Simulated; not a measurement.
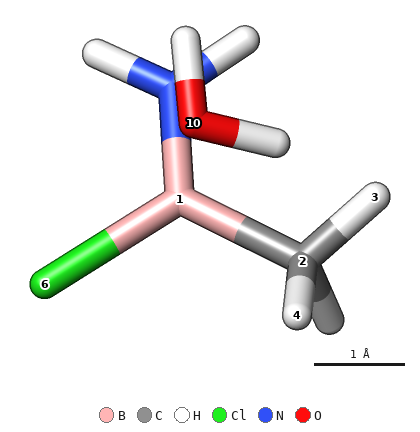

**Figure 1.** The input geometry (stick view, seen at a tilt; atoms are numbered from 1 in the order of the input). Bond lengths as drawn: B–C 1.59 Å, B–Cl 1.80 Å, B–N 1.40 Å, C–H 1.08 to 1.09 Å, H–N 0.99 to 1.00 Å and H–O 0.95 to 0.97 Å.

Geometry relaxation, with input and output: CH$_{7}$BClNO

System: CH$_{7}$BClNO.
Method: RHF/6-31G*.

It belongs to a series of runs on one base structure; here: end point A relaxed. Figures and captions count atoms from 1; the log counts them from 0 in places.

The input:
```yaml
crystal:
  periodic: [false, false, false]
  atoms:
    - { symbol: B, position_ang: [-0.058372, 0.194333, 0.156343] }
    - { symbol: C, position_ang: [-0.047745, 0.182115, 1.748399] }
    - { symbol: H, position_ang: [-0.973211, -0.201889, 2.175219] }
    - { symbol: H, position_ang: [0.791355, -0.374817, 2.14964] }
    - { symbol: H, position_ang: [0.056496, 1.20369, 2.109449] }
    - { symbol: Cl, position_ang: [1.488275, 0.422785, -0.732558] }
    - { symbol: "N", position_ang: [-1.239283, 0.237978, -0.586618] }
    - { symbol: H, position_ang: [-2.140589, 0.235013, -0.161757] }
    - { symbol: H, position_ang: [-1.254855, 0.353912, -1.574698] }
    - { symbol: O, position_ang: [0.05345, -2.403247, 0.475348] }
    - { symbol: H, position_ang: [-0.708429, -2.629937, -0.041628] }
    - { symbol: H, position_ang: [-0.292093, -2.086337, 1.32456] }
basis:
  gaussian: { orbitals: "6-31G*" }
hamiltonian:
  xc: hf
relax:
  f_tol: 0.03
  max_steps: 50
```

Launched with:
```bash
dft run input.yaml --threads 1 --pin off --max-ram 2048MiB --backend cpu --events-out ev --progress --plain --runs-dir out
```

What the program printed:
```
The last accepted step is kept in [file] (removed where the run ends without a failure and the disk answers)
Engine: dft, aarch64-unknown-linux-gnu
Functional definition: HF
  exchange = exact_x
  correlation = 0
1056 factors; integrals over basis functions are off by at most 3.9e-4 eV
mean field evaluation 1: about -17833.1676 eV, gradient 4.3e1 eV
mean field evaluation 2: about -17833.2290 eV, gradient 4.3e1 eV
mean field evaluation 4: about -17837.1341 eV, gradient 3.5e0 eV
mean field evaluation 8: about -17837.1774 eV, gradient 1.4e-4 eV
mean field -17837.17742585 eV, -655.5041799269 hartree, gradient 1.5e-5 eV, S^2 0.000000; 0 other end points of the search recorded, 0 dependent functions left out
the calculation of the forces begins
reference -17837.17742585 eV, -655.5041799269 hartree; 25, 25 occupied and 68, 68 virtual orbitals, 1056 factors
relax step   1: F+E_penalty+E_count = -17837.17742585 eV  Δ(F+E_penalty+E_count) = +0.000e0 eV  max|allowed force component| = 1.142e0 eV/Å  Δτ_max = 0.0000 Å  (33 SCF iters, accepted)
these checks for a lower state are left out or cut short: starts, cluster_reference, orbital_swaps, neighbouring_geometries, increment
1056 factors; integrals over basis functions are off by at most 3.9e-4 eV
mean field evaluation 16: about -17837.2840 eV, gradient 1.2e-3 eV
mean field -17837.28402243 eV, -655.5080972788 hartree, gradient 1.4e-5 eV, S^2 0.000000; 0 other end points of the search recorded, 0 dependent functions left out
[... from here on the field's lines of each further geometry are left out, up to the last ...]
relax step   2: F+E_penalty+E_count = -17837.28402243 eV  Δ(F+E_penalty+E_count) = -1.066e-1 eV  max|allowed force component| = 4.273e-1 eV/Å  Δτ_max = 0.1955 Å  (32 SCF iters, accepted)
relax step   3: F+E_penalty+E_count = -17837.28877756 eV  Δ(F+E_penalty+E_count) = -4.755e-3 eV  max|allowed force component| = 1.531e0 eV/Å  Δτ_max = 0.1939 Å  (32 SCF iters, accepted)
relax step   4: F+E_penalty+E_count = -17837.28744264 eV  Δ(F+E_penalty+E_count) = +1.335e-3 eV  max|allowed force component| = 1.753e0 eV/Å  Δτ_max = 0.1928 Å  (31 SCF iters, rejected (line search))
relax step   5: F+E_penalty+E_count = -17837.33301406 eV  Δ(F+E_penalty+E_count) = -4.424e-2 eV  max|allowed force component| = 9.831e-1 eV/Å  Δτ_max = 0.0942 Å  (32 SCF iters, accepted)
relax step   6: F+E_penalty+E_count = -17837.35319675 eV  Δ(F+E_penalty+E_count) = -2.018e-2 eV  max|allowed force component| = 5.609e-1 eV/Å  Δτ_max = 0.1000 Å  (33 SCF iters, accepted)
relax step   7: F+E_penalty+E_count = -17837.36529057 eV  Δ(F+E_penalty+E_count) = -1.209e-2 eV  max|allowed force component| = 2.804e-1 eV/Å  Δτ_max = 0.1137 Å  (31 SCF iters, accepted)
relax step   8: F+E_penalty+E_count = -17837.37448368 eV  Δ(F+E_penalty+E_count) = -9.193e-3 eV  max|allowed force component| = 3.046e-1 eV/Å  Δτ_max = 0.1999 Å  (31 SCF iters, accepted)
relax step   9: F+E_penalty+E_count = -17837.36547844 eV  Δ(F+E_penalty+E_count) = +9.005e-3 eV  max|allowed force component| = 6.447e-1 eV/Å  Δτ_max = 0.0921 Å  (32 SCF iters, rejected (line search))
relax step  10: F+E_penalty+E_count = -17837.37990534 eV  Δ(F+E_penalty+E_count) = -5.422e-3 eV  max|allowed force component| = 1.227e-1 eV/Å  Δτ_max = 0.0453 Å  (31 SCF iters, accepted)
relax step  11: F+E_penalty+E_count = -17837.38463630 eV  Δ(F+E_penalty+E_count) = -4.731e-3 eV  max|allowed force component| = 8.647e-2 eV/Å  Δτ_max = 0.0588 Å  (32 SCF iters, accepted)
relax step  12: F+E_penalty+E_count = -17837.37780915 eV  Δ(F+E_penalty+E_count) = +6.827e-3 eV  max|allowed force component| = 5.956e-1 eV/Å  Δτ_max = 0.1463 Å  (31 SCF iters, rejected (line search))
relax step  13: F+E_penalty+E_count = -17837.38839591 eV  Δ(F+E_penalty+E_count) = -3.760e-3 eV  max|allowed force component| = 3.646e-2 eV/Å  Δτ_max = 0.0731 Å  (32 SCF iters, accepted)
relax step  14: F+E_penalty+E_count = -17837.39135278 eV  Δ(F+E_penalty+E_count) = -2.957e-3 eV  max|allowed force component| = 1.816e-1 eV/Å  Δτ_max = 0.0734 Å  (32 SCF iters, accepted)
relax step  15: F+E_penalty+E_count = -17837.39139289 eV  Δ(F+E_penalty+E_count) = -4.011e-5 eV  max|allowed force component| = 3.071e-1 eV/Å  Δτ_max = 0.1097 Å  (31 SCF iters, accepted)
relax step  16: F+E_penalty+E_count = -17837.39335559 eV  Δ(F+E_penalty+E_count) = -1.963e-3 eV  max|allowed force component| = 2.644e-1 eV/Å  Δτ_max = 0.0581 Å  (31 SCF iters, accepted)
relax step  17: F+E_penalty+E_count = -17837.39466543 eV  Δ(F+E_penalty+E_count) = -1.310e-3 eV  max|allowed force component| = 7.874e-2 eV/Å  Δτ_max = 0.0228 Å  (33 SCF iters, accepted)
relax step  18: F+E_penalty+E_count = -17837.39533264 eV  Δ(F+E_penalty+E_count) = -6.672e-4 eV  max|allowed force component| = 6.180e-2 eV/Å  Δτ_max = 0.0603 Å  (31 SCF iters, accepted)
relax step  19: F+E_penalty+E_count = -17837.39554776 eV  Δ(F+E_penalty+E_count) = -2.151e-4 eV  max|allowed force component| = 1.024e-1 eV/Å  Δτ_max = 0.0493 Å  (32 SCF iters, accepted)
relax step  20: F+E_penalty+E_count = -17837.39572524 eV  Δ(F+E_penalty+E_count) = -1.775e-4 eV  max|allowed force component| = 7.331e-2 eV/Å  Δτ_max = 0.0249 Å  (32 SCF iters, accepted)
relax step  21: F+E_penalty+E_count = -17837.39586041 eV  Δ(F+E_penalty+E_count) = -1.352e-4 eV  max|allowed force component| = 5.839e-2 eV/Å  Δτ_max = 0.0156 Å  (25 SCF iters, accepted)
the calculation of the forces begins
reference -17837.39593911 eV, -655.5122101411 hartree; 25, 25 occupied and 68, 68 virtual orbitals, 1056 factors
relax step  22: F+E_penalty+E_count = -17837.39593911 eV  Δ(F+E_penalty+E_count) = -7.870e-5 eV  max|allowed force component| = 2.296e-2 eV/Å  Δτ_max = 0.0097 Å  (25 SCF iters, accepted)
1056 factors; integrals over basis functions are off by at most 3.7e-4 eV
mean field evaluation 160: about -17833.4990 eV, gradient 4.3e1 eV
```

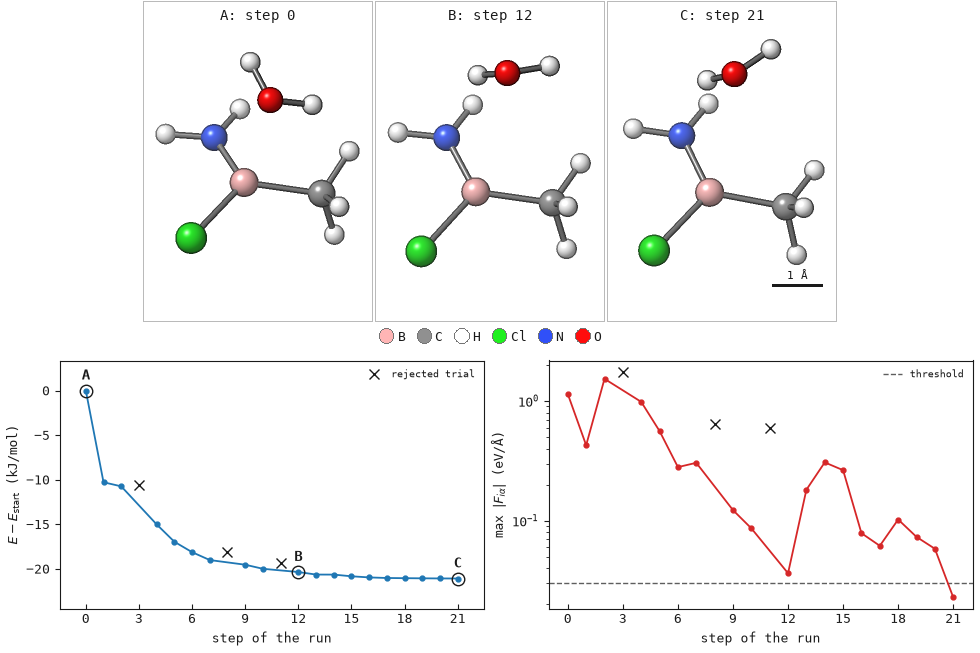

**Figure 2.** Frames of the relaxation (ball-and-stick view, seen at a tilt) above the curves, on which the letters mark them (the first geometry is step 0 here and step 1 in the log).

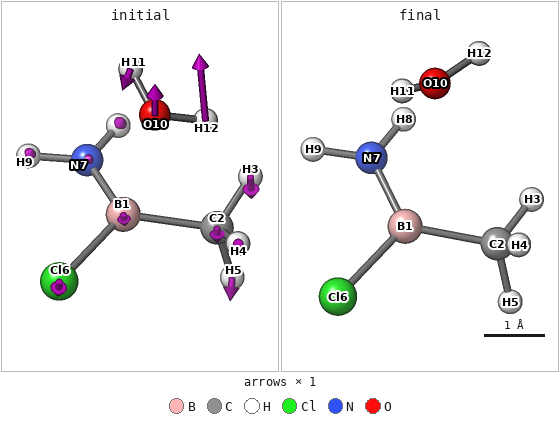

**Figure 3.** Before (left) and after (right) the relaxation, at one scale (ball-and-stick view, seen at a tilt). The pink arrows give the displacements, at true length. The energy falls by 21.1 kJ/mol in 21 geometry steps. Largest force component: 1.1 eV/Å at the start, 0.023 eV/Å at the end. The line search rejected the trial steps at points 3, 8, 11 (counted from 0) and went back. H12 moves most after the best rigid fit: 1.22 Å. Largest moves by element: H 1.22 Å, O 0.61 Å, Cl 0.42 Å, C 0.34 Å, B 0.27 Å, N 0.16 Å. Among the contacts that change: O10–H12 0.970 → 0.947 Å, B1–C2 1.592 → 1.576 Å. Among the angles that change: B1–C2–H4 112.3° → 109.8°, B1–C2–H5 109.0° → 111.0°. (Atoms are counted from 1 in the order of the input.)

```
mean field -17837.39593911 eV, -655.5122101411 hartree, gradient 7.6e-6 eV, S^2 0.000000; 1 other end points of the search recorded, 0 dependent functions left out
the calculation of the forces begins
reference -17837.39593911 eV, -655.5122101411 hartree; 25, 25 occupied and 68, 68 virtual orbitals, 1056 factors
Total energy: -17837.39593911 eV, -655.5122101411 hartree
Atom 0 at    -0.050124     0.456553     0.204885 Å, force    -0.000619    -0.001197     0.005215 eV/Å
Atom 1 at     0.000576     0.523433     1.778872 Å, force    -0.002817     0.006278     0.001966 eV/Å
Atom 2 at    -0.967597     0.347465     2.240264 Å, force     0.002623     0.002722    -0.001228 eV/Å
Atom 3 at     0.693248    -0.224192     2.156526 Å, force    -0.001333    -0.000519    -0.001169 eV/Å
Atom 4 at     0.365306     1.489800     2.115643 Å, force     0.000829    -0.005647     0.000406 eV/Å
Atom 5 at     1.429692     0.835244    -0.741015 Å, force     0.004372     0.002506    -0.003729 eV/Å
Atom 6 at    -1.189016     0.097954    -0.519045 Å, force    -0.005105    -0.003435     0.003287 eV/Å
Atom 7 at    -2.076100    -0.018726    -0.080440 Å, force     0.001801    -0.000442    -0.001879 eV/Å
Atom 8 at    -1.228897     0.125056    -1.514615 Å, force     0.000371    -0.000343    -0.001898 eV/Å
Atom 9 at    -0.088898    -2.992326     0.426972 Å, force    -0.022960     0.006466     0.008271 eV/Å
Atom 10 at    -0.476069    -2.317813    -0.115821 Å, force     0.008389    -0.004299    -0.000181 eV/Å
Atom 11 at    -0.737123    -3.188848     1.089473 Å, force     0.014450    -0.002090    -0.009062 eV/Å
Dipole moment:    -0.959394     0.130619     0.137664 e Å
```

Trajectory as extended XYZ (Å, eV, eV/Å), 9 of the 22 frames kept, from step=1 to step=22:
```
12
Properties=species:S:1:pos:R:3:forces:R:3 step=1 energy=-17837.17743
B    -0.0584    0.1943    0.1563   -0.0019   0.2717   0.1837
C    -0.0477    0.1821    1.7484    0.0342   0.3011  -0.1673
H    -0.9732   -0.2019    2.1752    0.0079  -0.0025   0.0077
H     0.7914   -0.3748    2.1496   -0.0108   0.0049   0.0090
H     0.0565    1.2037    2.1094    0.0052   0.0017   0.0041
Cl    1.4883    0.4228   -0.7326   -0.0155  -0.0039   0.0015
N    -1.2393    0.2380   -0.5866   -0.0428  -0.0107   0.0494
H    -2.1406    0.2350   -0.1618    0.0364   0.0073  -0.0217
H    -1.2549    0.3539   -1.5747    0.0033   0.0044  -0.0415
O     0.0534   -2.4032    0.4753   -0.4578   0.1383   1.1220
H    -0.7084   -2.6299   -0.0416    0.0173   0.0031  -0.0047
H    -0.2921   -2.0863    1.3246    0.4244  -0.7153  -1.1423
12
Properties=species:S:1:pos:R:3:forces:R:3 step=4 energy=-17837.28744 accepted=F
B    -0.0589    0.3439    0.1621   -0.0431   0.1453   0.0698
C    -0.0345    0.3283    1.7459   -0.0457  -0.0523  -0.0759
H    -0.9509   -0.0760    2.1753    0.0596   0.0201  -0.0340
H     0.8094   -0.2331    2.1325   -0.0293  -0.0123  -0.0168
H     0.0661    1.3452    2.1169    0.0321   0.0483  -0.0011
Cl    1.4784    0.5429   -0.7493   -0.0691  -0.0068   0.0302
N    -1.2394    0.2829   -0.5805    0.1288  -0.1352   0.0370
H    -2.1390    0.2530   -0.1544   -0.0023   0.0081   0.0156
H    -1.2615    0.3644   -1.5730   -0.0025   0.0213  -0.0163
O    -0.0063   -2.8925    0.5351   -1.6036   1.0661  -1.6085
H    -0.6138   -2.4829   -0.1442    1.5421  -1.0388   1.7530
H    -0.3746   -2.6426    1.3752    0.0330  -0.0637  -0.1531
12
Properties=species:S:1:pos:R:3:forces:R:3 step=6 energy=-17837.35320
B    -0.0497    0.3686    0.1610   -0.0597   0.0227  -0.0358
C    -0.0253    0.3234    1.7407   -0.0327  -0.0398  -0.0204
H    -0.9432   -0.0869    2.1603    0.0462   0.0452  -0.0193
H     0.8134   -0.2565    2.1117   -0.0158   0.0075  -0.0168
H     0.0866    1.3313    2.1327    0.0196   0.0270   0.0206
Cl    1.4800    0.6452   -0.7448   -0.0538  -0.0009   0.0349
N    -1.2232    0.2648   -0.5883    0.0737  -0.0112   0.0357
H    -2.1235    0.2093   -0.1649    0.0260  -0.0023  -0.0030
H    -1.2451    0.3783   -1.5780   -0.0023  -0.0099   0.0086
O    -0.0175   -2.8389    0.5416   -0.5609   0.1754  -0.4613
H    -0.6796   -2.5933   -0.1101    0.5403  -0.1644   0.4879
H    -0.3979   -2.6115    1.3798    0.0193  -0.0493  -0.0311
12
Properties=species:S:1:pos:R:3:forces:R:3 step=9 energy=-17837.36548 accepted=F
B    -0.0657    0.4845    0.1453    0.1398  -0.0680   0.0508
C    -0.0076    0.3612    1.7157   -0.0886   0.1024   0.1163
H    -0.9591    0.0413    2.1348    0.0077   0.0272   0.0259
H     0.7494   -0.3540    2.0218    0.0268  -0.0300  -0.0703
H     0.2575    1.3083    2.1791   -0.0039   0.0089  -0.0348
Cl    1.4145    0.9301   -0.7701    0.0606  -0.0105   0.0225
N    -1.2102    0.2348   -0.6054    0.2152   0.0335  -0.1067
H    -2.1091    0.1452   -0.1991   -0.2522  -0.1332   0.1309
H    -1.2150    0.3165   -1.5966   -0.0880   0.0611  -0.1090
O    -0.1169   -3.0197    0.5826    0.3929  -0.6259   0.6400
H    -0.5196   -2.4027    0.0112   -0.4320   0.6447  -0.5999
H    -0.5432   -2.9120    1.4225    0.0217  -0.0101  -0.0658
12
Properties=species:S:1:pos:R:3:forces:R:3 step=11 energy=-17837.38464
B    -0.0574    0.4637    0.1597    0.0865  -0.0456   0.0531
C    -0.0092    0.3863    1.7346    0.0316   0.0466   0.0417
H    -0.9568    0.0763    2.1682    0.0022   0.0170   0.0092
H     0.7574   -0.3154    2.0541   -0.0322   0.0250  -0.0159
H     0.2527    1.3530    2.1612   -0.0098  -0.0528  -0.0300
Cl    1.4384    0.8795   -0.7464   -0.0083   0.0184   0.0068
N    -1.2018    0.2076   -0.5911   -0.0210   0.0043  -0.0492
H    -2.0942    0.0694   -0.1723   -0.0324  -0.0116   0.0284
H    -1.2304    0.3131   -1.5812   -0.0126  -0.0115  -0.0287
O    -0.1157   -3.0020    0.5463   -0.0251   0.0193  -0.0074
H    -0.5565   -2.4299   -0.0682    0.0189   0.0033   0.0110
H    -0.5516   -2.8678    1.3768    0.0024  -0.0124  -0.0190
12
Properties=species:S:1:pos:R:3:forces:R:3 step=14 energy=-17837.39135
B    -0.0544    0.4553    0.1814   -0.0066  -0.0119  -0.0144
C    -0.0054    0.4410    1.7584   -0.0422  -0.0039  -0.0022
H    -0.9647    0.1931    2.2086    0.0412   0.0161  -0.0158
H     0.7274   -0.2857    2.0996   -0.0122   0.0085   0.0013
H     0.3068    1.4075    2.1450    0.0032  -0.0092  -0.0068
Cl    1.4350    0.8615   -0.7396   -0.0169   0.0017   0.0112
N    -1.1960    0.1528   -0.5629    0.0564  -0.0100  -0.0115
H    -2.0866    0.0167   -0.1382   -0.0133   0.0008   0.0112
H    -1.2252    0.2149   -1.5579   -0.0064   0.0022   0.0343
O    -0.1216   -2.9981    0.4688   -0.1016   0.0355   0.1137
H    -0.5300   -2.3616   -0.1048    0.0173  -0.0328   0.0604
H    -0.6102   -2.9637    1.2832    0.0812   0.0030  -0.1816
12
Properties=species:S:1:pos:R:3:forces:R:3 step=17 energy=-17837.39466
B    -0.0486    0.4495    0.1948   -0.0260   0.0358   0.0011
C    -0.0006    0.4836    1.7709   -0.0028  -0.0097  -0.0138
H    -0.9639    0.2715    2.2277    0.0069   0.0006  -0.0033
H     0.7144   -0.2498    2.1342   -0.0061  -0.0009   0.0038
H     0.3351    1.4531    2.1282    0.0041   0.0013  -0.0054
Cl    1.4314    0.8571   -0.7397   -0.0110  -0.0147   0.0076
N    -1.1879    0.1104   -0.5387    0.0444  -0.0057  -0.0171
H    -2.0773   -0.0142   -0.1074   -0.0037  -0.0025   0.0084
H    -1.2223    0.1558   -1.5343   -0.0058  -0.0020   0.0233
O    -0.1124   -2.9893    0.4311   -0.0787   0.0477   0.0186
H    -0.5118   -2.3194   -0.1096    0.0393  -0.0290   0.0002
H    -0.6812   -3.0748    1.1846    0.0393  -0.0208  -0.0235
12
Properties=species:S:1:pos:R:3:forces:R:3 step=19 energy=-17837.39555
B    -0.0491    0.4536    0.2030   -0.0097  -0.0089   0.0060
C     0.0008    0.5131    1.7779   -0.0068   0.0136  -0.0024
H    -0.9658    0.3249    2.2386    0.0109   0.0053  -0.0057
H     0.7018   -0.2281    2.1529   -0.0029   0.0013  -0.0029
H     0.3549    1.4823    2.1189   -0.0029  -0.0150  -0.0027
Cl    1.4305    0.8399   -0.7402   -0.0037   0.0028   0.0014
N    -1.1869    0.0943   -0.5231    0.0139   0.0098   0.0027
H    -2.0748   -0.0249   -0.0867    0.0034   0.0000   0.0007
H    -1.2256    0.1275   -1.5187   -0.0012  -0.0049   0.0047
O    -0.1035   -2.9926    0.4166   -0.0534  -0.0273   0.0806
H    -0.4843   -2.3062   -0.1157   -0.0148  -0.0113   0.0198
H    -0.7230   -3.1503    1.1183    0.0672   0.0346  -0.1024
12
Properties=species:S:1:pos:R:3:forces:R:3 step=22 energy=-17837.39594
B    -0.0501    0.4566    0.2049   -0.0006  -0.0012   0.0052
C     0.0006    0.5234    1.7789   -0.0028   0.0063   0.0020
H    -0.9676    0.3475    2.2403    0.0026   0.0027  -0.0012
H     0.6932   -0.2242    2.1565   -0.0013  -0.0005  -0.0012
H     0.3653    1.4898    2.1156    0.0008  -0.0056   0.0004
Cl    1.4297    0.8352   -0.7410    0.0044   0.0025  -0.0037
N    -1.1890    0.0980   -0.5190   -0.0051  -0.0034   0.0033
H    -2.0761   -0.0187   -0.0804    0.0018  -0.0004  -0.0019
H    -1.2289    0.1251   -1.5146    0.0004  -0.0003  -0.0019
O    -0.0889   -2.9923    0.4270   -0.0230   0.0065   0.0083
H    -0.4761   -2.3178   -0.1158    0.0084  -0.0043  -0.0002
H    -0.7371   -3.1888    1.0895    0.0144  -0.0021  -0.0091
```

Summary:

- outcome: converged
- total energy: −17837.3959 eV
- mean-field energy: −17837.3959 eV
- largest force (length of the vector) at the end: 0.025 eV/Å
- hardware: 1 thread of Arm Neoverse V1, 24 GiB of memory available, shared host
- wall time: 73 s
- peak memory: 0.18 GiB
